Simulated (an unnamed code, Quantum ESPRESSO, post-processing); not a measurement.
# honeycomb BAs, 2 layers, AB stacking in an electric field, part 5 of 6

How does honeycomb BAs, 2 layers, AB stacking respond to a gate-like field without added charge?

Quantum ESPRESSO 7.5; plane-wave DFT, PBEsol, GBRV ultrasoft pseudopotentials; geometry and cross-check by the unnamed code with PAW datasets.

So far. Step 11 (Self-consistent run: field 0.3 V/Å): The dipole goes from -0.0058 to 0.0912 e Å, 0.3232 e Å per V/Å. Step 12 (Potential by pp.x): The slope in the vacuum is 0.300 eV/Å for an applied 0.30 V/Å, as it should be.

**13. Bands along a path: field 0.3 V/Å**

The input, f3.bands.in:

```
&control
  prefix = 'f3.bands'
  outdir = './out'
  pseudo_dir = './pseudo'
  calculation = 'bands'
  tefield = .true.
  dipfield = .true.
/
&system
  ibrav = 0
  nat = 4
  ntyp = 2
  ecutwfc = 40
  ecutrho = 200
  occupations = 'smearing'
  smearing = 'fd'
  degauss = 0.004
  edir = 3
  emaxpos = 0.97
  eopreg = 0.04
  eamp = 0.00583407
  nbnd = 14
/
&electrons
  conv_thr = 1e-07
  mixing_beta = 0.4
  electron_maxstep = 120
  mixing_mode = 'local-TF'
/
ATOMIC_SPECIES
  As  74.9216  as_pbesol_v1.uspp.F.UPF
  B   10.8100  b_pbesol_v1.4.uspp.F.UPF
CELL_PARAMETERS angstrom
  3.37058436922509 -0.00000000000000 0.00000000000000
  -1.68529218461255 2.91901168934768 0.00000000000000
  0.00000000000000 0.00000000000000 20.30000000000000
ATOMIC_POSITIONS crystal
  As  0.666666666667 0.333333333333 0.411854300356
  B   0.333333333333 0.666666666667 0.409337096302
  As  0.000000000000 -0.000000000000 0.590598104831
  B   0.666666666667 0.333333333333 0.588210498510
K_POINTS crystal_b
4
  0.0000000000 0.0000000000 0.0000000000 14
  0.5000000000 0.0000000000 0.0000000000 14
  0.3333333333 0.3333333333 0.0000000000 14
  0.0000000000 0.0000000000 0.0000000000 1
```

The run is started by

```sh
$ cp -r out/f3.save out/f3.bands.save
$ cp out/f3.xml out/f3.bands.xml
$ OMP_NUM_THREADS=1 mpirun -n 4 pw.x -nk 4 -in f3.bands.in > f3.bands.out
```

Numbers of over 12 decimals in the logs are rounded to 6 here.

What it wrote:

```text
[banner, memory and clock lines left out]
Program PWSCF v.7.5 starts
[citation notice left out]

[...]
bravais-lattice index     =            0
     lattice parameter (alat)  =       6.3695  a.u.
     unit-cell volume          =    1347.8255 (a.u.)^3
     number of atoms/cell      =            4
     number of atomic types    =            2
     number of electrons       =        16.00
     number of Kohn-Sham states=           14
     kinetic-energy cutoff     =      40.0000  Ry
     charge density cutoff     =     200.0000  Ry
     Exchange-correlation= SLA  PW   PSX  PSC
                           (   1   4  10   8   0   0   0)

[...]
PseudoPot. # 1 for As read from file:
     ./pseudo/as_pbesol_v1.uspp.F.UPF
     Pseudo is Ultrasoft + core correction, Zval =  5.0
     Generated by new atomic code, or converted to UPF format
     Using radial grid of  875 points,  6 beta functions with:
                l(1) =   0
                l(2) =   0
                l(3) =   1
                l(4) =   1
                l(5) =   2
                l(6) =   2
     Q(r) pseudized with  8 coefficients,  rinner =    1.300   1.300   1.300
                                                       1.300   1.300

     PseudoPot. # 2 for B  read from file:
     ./pseudo/b_pbesol_v1.4.uspp.F.UPF
     Pseudo is Ultrasoft + core correction, Zval =  3.0
     Generated by new atomic code, or converted to UPF format
     Using radial grid of  781 points,  4 beta functions with:
                l(1) =   0
                l(2) =   0
                l(3) =   1
                l(4) =   1
     Q(r) pseudized with  8 coefficients,  rinner =    1.100   1.100   1.100

     atomic species   valence    mass     pseudopotential
     As                5.00    74.92160     As( 1.00)
     B                 3.00    10.81000     B ( 1.00)

     No symmetry found

[...]
number of k points=    43  Fermi-Dirac smearing, width (Ry)=  0.0040
[...]
Dense  grid:    64499 G-vectors     FFT dimensions: (  30,  30, 180)

     Smooth grid:    45989 G-vectors     FFT dimensions: (  25,  25, 160)

     The potential is recalculated from file :
     ./out/f3.bands.save/charge-density

     negative rho (up, down):  2.171E-04 0.000E+00

     Adding external electric field

     Computed dipole along edir(3) :
        Dipole                0.1723 Ry au,          0.4379 Debye
        Dipole field          0.0016 Ry au,

        E field amplitude [Ha a.u.]:  5.8341E-03
        Potential amp.        0.3114 Ry
        Total length         36.8270 bohr

     Starting wfcs are   16 randomized atomic wfcs

     Band Structure Calculation
     Davidson diagonalization with overlap

     ethr =  6.25E-10,  avg # of iterations = 62.3

     End of band structure calculation

          k = 0.0000 0.0000 0.0000 (  5705 PWs)   bands (ev):

   -15.4498 -15.0732  -6.0665  -4.5936  -3.0192  -3.0192  -2.7362  -2.7362
     2.0423   2.4107   2.7261   2.8663   3.3096   3.3096

          k = 0.0357 0.0206 0.0000 (  5765 PWs)   bands (ev):

   -15.4318 -15.0554  -6.0459  -4.5741  -3.1477  -3.0615  -2.8631  -2.7776
     2.0644   2.4587   2.7669   2.8912   3.3468   3.3911

[...]
```

Hardware: 4 MPI ranks of Arm Neoverse V1, shared host.

Numbers from this step:

| Item | Value |
| --- | --- |
| gap by band count | 0.4721 eV |

Band numbers count within the set of bands kept for display. Electronic bands along the path, in eV, zero at the highest filled level of the SCF mesh; v1 is the highest filled band, c1 the lowest empty one:

```
point     v4     v3     v2     v1    c1    c2    c3    c4
    Γ  -1.74  -1.74  -1.46  -1.46  3.32  3.69  4.00  4.14
    M  -3.84  -3.53  -1.61  -0.91  1.24  1.60  2.23  2.62
    K  -6.31  -6.02  -0.57   0.00  0.47  1.13  5.95  6.44
    Γ  -1.74  -1.74  -1.46  -1.46  3.32  3.69  4.00  4.14
```

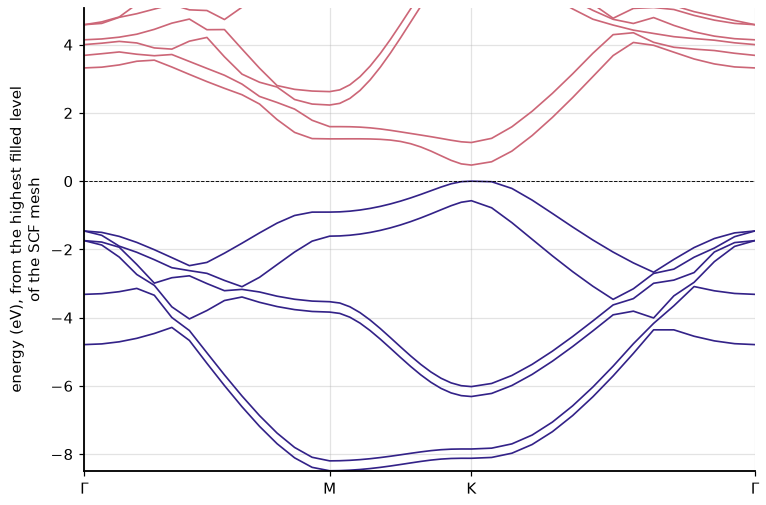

Electronic bands along the path; lines of filled and empty bands in two colours.

Upper empty bands that drop with the field can be states of the vacuum, held by the sawtooth; they depend on the cell's width.

Along this path the valence top lies at K and the conduction bottom at K.

**14. Density by pp.x**

plot_num = 0 writes the valence density.

The input, f0.rho.in:

```
&inputpp
  prefix = 'f0'
  outdir = './out'
  filplot = 'f0.rho.dat'
  plot_num = 0
/
```

The run is started by

```sh
$ OMP_NUM_THREADS=1 mpirun -n 4 pp.x -in f0.rho.in > f0.rho.out
```

What it wrote:

```text
[banner, memory and clock lines left out]
Program POST-PROC v.7.5 starts

          URL

     ./out/f0.save/

     IMPORTANT: XC functional enforced from input :
     Exchange-correlation= PBESOL
                           (   1   4  10   8   0   0   0)
     Any further DFT definition will be discarded
     Please, verify this is what you really want

     negative rho (up, down):  2.177E-04 0.000E+00

     Adding external electric field

     Computed dipole along edir(3) :
        Dipole               -0.0109 Ry au,         -0.0278 Debye
        Dipole field         -0.0001 Ry au,

        Potential amp.        0.0075 Ry
        Total length         36.8270 bohr

     Calling punch_plot, plot_num =   0
     Writing data to file  f0.rho.dat
     Message from routine chdens:
     namelist plot not found or invalid, exiting
```

Read from the output:

| Property | Result |
| --- | --- |
| electrons by integration | 16.00 e |

Mean over planes. The valence density, planar mean by z:

```
z (Å)  valence density, planar mean (e/Å³)
    4                               9.5e-6
    6                              0.00372
    8                                0.409
   10                               0.0403
   12                                0.488
   14                              0.00948
   16                               2.4e-5
```

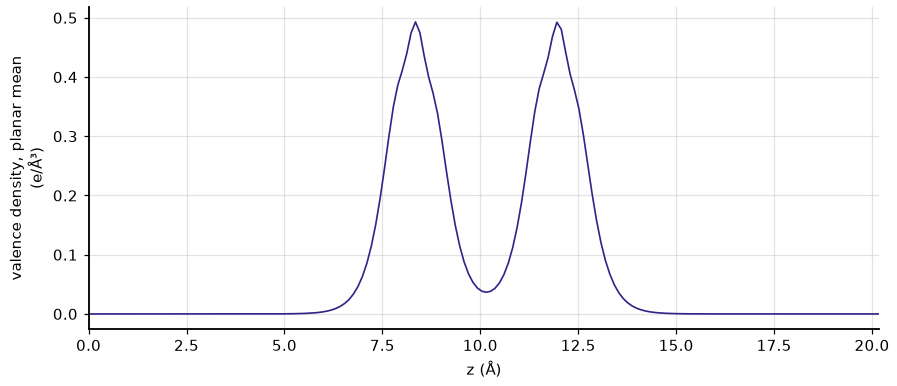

Valence density, planar mean, plotted against z.

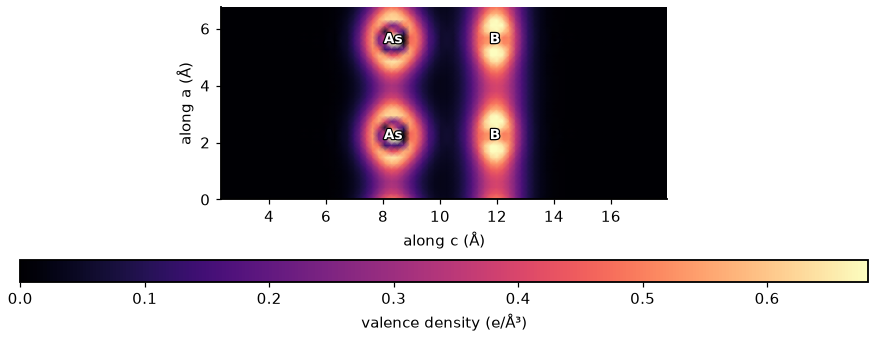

Valence density in the ca plane at fractional y = 0.333, with atoms of As and B within 0.2 Å of it. It is the smooth field of the valence electrons, not physical close to the nuclei. The far vacuum is left out of the map.

The density integrates to 16.000 electrons, as the 16 of the input ask.

**15. Density by pp.x**

The input, f2.rho.in:

```
&inputpp
  prefix = 'f2'
  outdir = './out'
  filplot = 'f2.rho.dat'
  plot_num = 0
/
```

The run is started by

```sh
$ OMP_NUM_THREADS=1 mpirun -n 4 pp.x -in f2.rho.in > f2.rho.out
```

**16. Charge moved by a field of 0.2 V/Å**

This step gave:

| Quantity | Value |
| --- | --- |
| largest charge moved across a plane | 0.001060 e/Å² |
| dipole step | -1.187 eV |

The planar mean oscillates, so the rows of the table below give means over windows of 2 Å about each position, cut where the curve ends. Its maxima inside the range that stand out by 2 % of the span (Å: e/Å³): 7.1: 7.7e-4, 8.7: 6.8e-5, 10.8: 3.1e-4, 12.2: 6.3e-5. Its minima: 8.2: -9.4e-5, 9.5: -3.2e-4, 11.6: -2.7e-5, 13.2: -7.9e-4.

Planar mean against z; means over each step:

```
z (Å)  planar mean (e/Å³)
    2              4.0e-8
    4              5.4e-6
    6              2.8e-4
    8              2.4e-4
   10             -3.4e-5
   12             -8.7e-5
   14             -3.9e-4
   16             -9.5e-6
   18             -5.8e-8
```

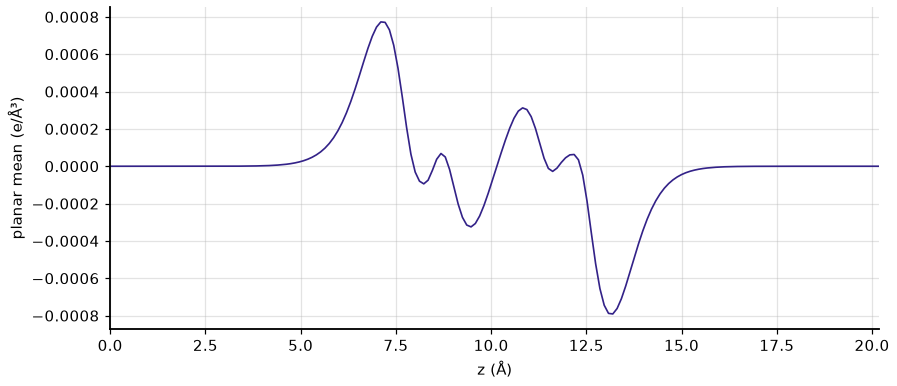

Planar mean, plotted against z.

Running integral, electrons below z against z:

```
z (Å)  running integral, electrons below z (e/Å²)
    2                                      7.1e-9
    4                                      1.1e-6
    6                                      1.1e-4
    8                                     0.00106
   10                                      7.9e-4
   12                                     0.00104
   14                                      1.5e-4
   16                                      1.4e-6
   18                                      6.4e-9
```

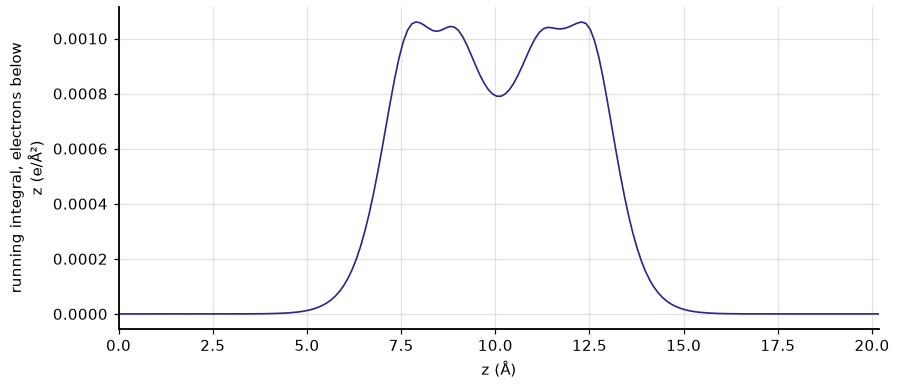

Running integral, electrons below z, plotted against z.

**17. Polarisability from the dipole between 0 and 0.1 V/A**

Numbers from this step:

* change of slope in the vacuum: 0.10000 eV/Å
* polarisability a cell: 4.650 Å³
* sheet polarisability 4πα/A: 5.939 Å

Change of the potential energy, second field less first against z:

```
z (Å)  change of the potential energy, second field less first (eV)
    0                                                        -0.359
    1                                                        -0.618
    2                                                        -0.518
    3                                                        -0.418
    4                                                        -0.318
    5                                                        -0.219
    6                                                        -0.122
    7                                                       -0.0474
    8                                                       -0.0273
    9                                                       -0.0213
   10                                                      -0.00423
   11                                                        0.0191
   12                                                        0.0261
   13                                                        0.0355
   14                                                        0.0952
   15                                                         0.189
   16                                                         0.288
   17                                                         0.388
   18                                                         0.488
   19                                                         0.588
   20                                                         0.141
```

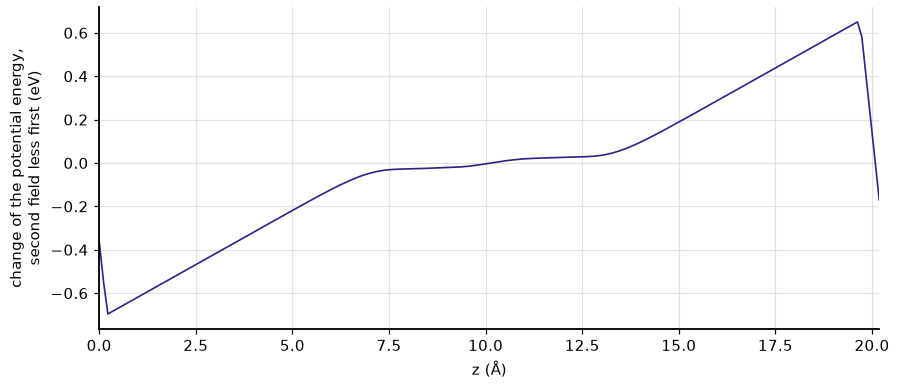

Change of the potential energy, second field less first, plotted against z.

**18. Dipole against field**

Table of dipole along the normal, dipole moment by applied field:

```
applied field (V/Å)  dipole along the normal, dipole moment (e·Å)
              0.000                                      -0.00579
              0.100                                        0.0265
              0.200                                        0.0588
              0.300                                        0.0912
```

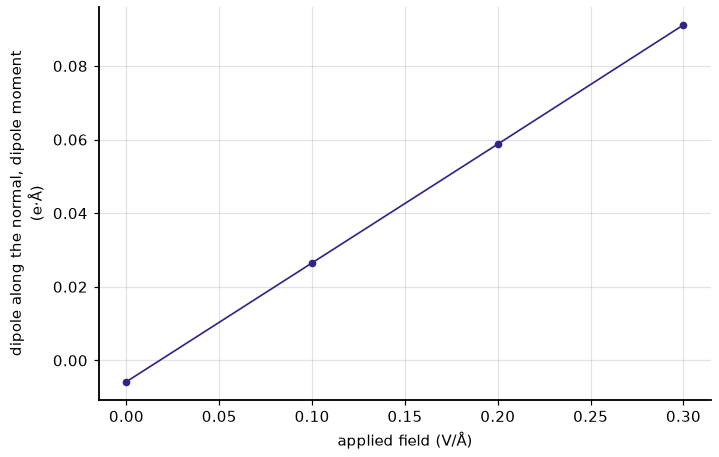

Dipole along the normal, dipole moment, plotted against applied field.

**19. The same in the unnamed code: field 0.1 V/Å**

A second code with its own PAW datasets, on the same atoms.

Level of this step: plane-wave DFT, PBE, unnamed-code PAW (unnamed code).

The input, input.yaml:

```yaml
crystal:
  lattice:
    - [3.3705843692, 0.0, 0.0]
    - [-1.6852921846, 2.9190116893, 0.0]
    - [0.0, 0.0, 20.3]
  atoms:
    - { symbol: As, position: [0.6666666667, 0.3333333333, 0.4118543004] }
    - { symbol: B, position: [0.3333333333, 0.6666666667, 0.4093370963] }
    - { symbol: As, position: [0.0, 0.0, 0.5905981048] }
    - { symbol: B, position: [0.6666666667, 0.3333333333, 0.5882104985] }
kpoints:
  mp_grid: { grid: [12, 12, 1] }
hamiltonian:
  xc: pbe
scf:
  occupations: { method: fermi_dirac, width: 0.054 }
  convergence: { dr2_threshold: 1.0e-09 }
efield:
  axis: 3
  dipole_correction: true
  ramp_position: 0.97
  ramp_width: 0.04
  amplitude: 0.1
output:
  write_potential: true
  write_density: true
  volumetric_format: npy
```

The run is started by

```sh
$ dft run input.yaml --threads 4 --pin off --max-ram 8192MiB --backend cpu --events-out ev --progress --plain --runs-dir out
```

What it wrote:

```text
[...]
Crystal: 4 atoms, lattice volume = 199.727 Å³
Basis set: ecut = 420 eV, 3919 PW (Γ)
Bands: 22, of which v1, the nominal top of the filled ones, is band 18 counted from 1 (17 counted from 0)
Symmetry: 6 space group operations
[...]
k-points: 19 of 144 (time reversal used)
[...]
SCF iter   1: F=—  HF=-10023.959481 eV  |F-HF|=—  |Δ(HF+E_count)|=         —  Δρ=4.09e-2  dr2=4.53e0  ethr=3.10e-3  p=0.035 e·Å  D=3.21e-2 V/Å  ΔV_dip=-0.65 eV  dr2_dipole=9.18e-3  V_vac-E_F(+/−)=6.85/5.62 eV  ⟨swp⟩=6.9  Hψ=2110  notcnv=0
[...]
SCF iter  14: F=-10022.654085 eV  HF=-10022.654085 eV  |F-HF|=3.82e-11  |Δ(HF+E_count)|=  8.91e-11  Δρ=9.45e-8  dr2=5.45e-11  ethr=2.78e-12  p=0.026 e·Å  D=2.40e-2 V/Å  ΔV_dip=-0.49 eV  dr2_dipole=1.18e-11  V_vac-E_F(+/−)=5.25/3.86 eV  ⟨swp⟩=2.8  Hψ=1006  notcnv=0
SCF 1 converged in 14 iterations: F = -10022.654085 eV  dr2 = 5.45e-11
[...]
SCF converged after 14 iterations
Free energy (F): -10022.654085 eV
[...]
Internal energy: -10022.653994 eV  (E = F + TS)
E sigma→0 (E₀):  -10022.654039 eV
Entropy (-TS):   -0.000092 eV (-0.023 meV/atom)
Fermi energy:    -0.306567 eV
Dipole field:    D = 0.023957 V/Å  (p = 0.026443 e·Å, saw-weighted, corrected)
Work function:   not extracted (applied field tilts the vacuum); planar V_es + V_field profile in the machine report
[...]
--- Band table (eV; the first three rows and the last of 19) ---
  k-point 0: bands = [... 14 lower, -2.2411, -2.2411, -2.0578, -2.0578, 3.0064, 3.1443, 3.3678, 3.7823]
  k-point 1: bands = [... 14 lower, -2.8817, -2.6882, -2.4570, -2.2676, 3.1326, 3.2730, 3.4941, 3.8866]
  k-point 2: bands = [... 14 lower, -4.0622, -3.4448, -2.9545, -2.7556, 2.9266, 3.2060, 3.5191, 4.1980]
  k-point 18: bands = [... 14 lower, -6.7597, -6.5729, -1.0783, -0.6062, -0.0147, 0.5439, 5.4913, 5.9304]
```

Elapsed: 3.8 s, on 4 threads; peak memory 0.44 GiB; 14 s of CPU time.

This step gave:

```
free energy             : -10022.6541 eV
Fermi energy            : -0.3066 eV
gap by band count       : 0.5915 eV
dipole along the normal : 0.02644 e·Å
```

At 0.1 V/Å the unnamed code's dipole is 0.0264 e Å against 0.0265 from pw.x, under another functional.

**20. Cross-check with the unnamed code: field -0.1 V/Å**

input.yaml is the input of step 19 with these lines changed:

```diff
@@ -22,3 +22,3 @@
   ramp_width: 0.04
-  amplitude: 0.1
+  amplitude: -0.1
 output:
```

What it wrote:

```text
[...]
Crystal: 4 atoms, lattice volume = 199.727 Å³
Basis set: ecut = 420 eV, 3919 PW (Γ)
Bands: 22, of which v1, the nominal top of the filled ones, is band 18 counted from 1 (17 counted from 0)
Symmetry: 6 space group operations
[...]
k-points: 19 of 144 (time reversal used)
[...]
--- Band table (eV; the first three rows and the last of 19) ---
  k-point 0: bands = [... 14 lower, -2.2228, -2.2228, -2.1370, -2.1370, 3.0113, 3.1093, 3.3464, 3.7433]
  k-point 1: bands = [... 14 lower, -2.8673, -2.7633, -2.4414, -2.3439, 3.1319, 3.2517, 3.4592, 3.8556]
  k-point 2: bands = [... 14 lower, -4.1318, -3.4790, -2.9426, -2.8283, 2.9251, 3.1447, 3.5091, 4.1991]
  k-point 18: bands = [... 14 lower, -6.7359, -6.6572, -1.0764, -0.6958, 0.0145, 0.4839, 5.4754, 5.8218]
[key lines of the parts left out:]
SCF converged after 12 iterations
Free energy (F): -10022.655234 eV
Fermi energy:    -0.332411 eV
Dipole field:    D = -0.034377 V/Å  (p = -0.037944 e·Å, saw-weighted, corrected)
```

Run time: 3.5 s. Hardware: 4 threads; peak memory 0.44 GiB.

Numbers from this step:

- free energy: -10022.6552 eV
- Fermi energy: -0.3324 eV
- gap by band count: 0.7102 eV
- dipole along the normal: -0.03794 e·Å

**21. Dipole against field, the unnamed code**

Table of dipole along the normal, dipole moment by applied field:

```
applied field (V/Å)  dipole along the normal, dipole moment (e·Å)
            -0.1000                                       -0.0379
             0.0000                                      -0.00578
             0.1000                                        0.0264
```

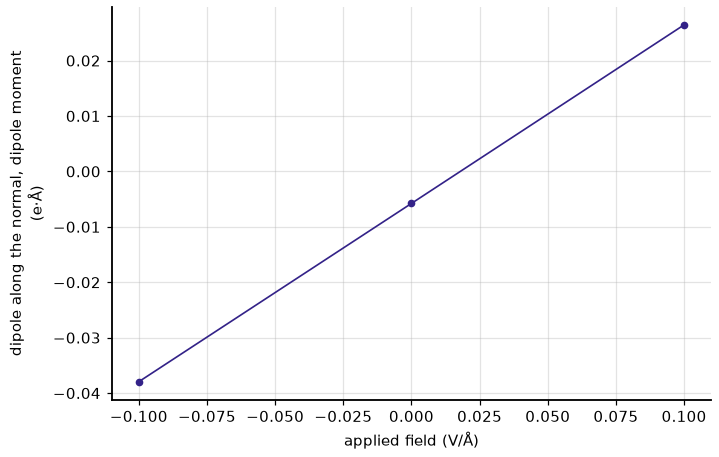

Dipole along the normal, dipole moment against applied field.

(Part 5 of 6 ends here.)

[Logs are printed without paths, hosts, clocks, repeated set-up lines and the standing remarks that a program may print on its own settings, such as how far it seeks lower states.]

[Hosts, paths, dates, database ids (printed as entryN), source tags and the programs' standing remarks are cut or masked in the printed files.]

[Maps of the electrostatic potential energy from the unnamed code leave out the sawtooth potential of an applied field or a dipole correction, so their vacuum need not be flat; planar profiles and work functions include it.]
